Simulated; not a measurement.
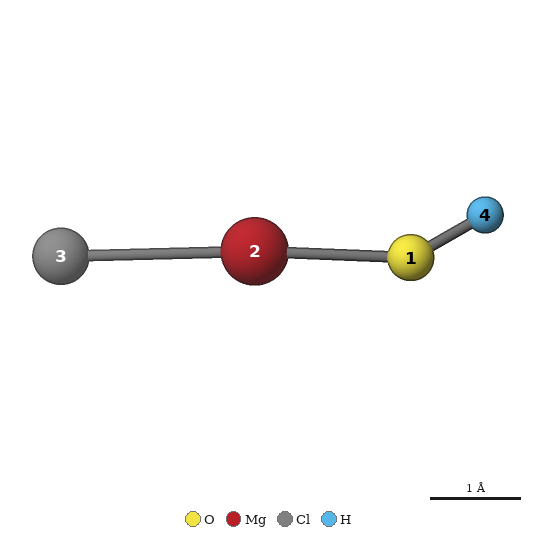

The computed structure is the end point of a PBE-D4/def2-SVP optimisation. No frequency run is at hand to confirm it as a minimum.

Give the bond lengths.

```json
{"bond": "O1–Mg2", "length (Å)": "1.788"}
{"bond": "O1–H4", "length (Å)": "0.965"}
{"bond": "Mg2–Cl3", "length (Å)": "2.207"}
```

Timing: the calculation behind this (4 atoms in its input) took 3.7 s on 4 threads of Arm Neoverse V1. The host was shared, so the time is rough. The program was a development build.
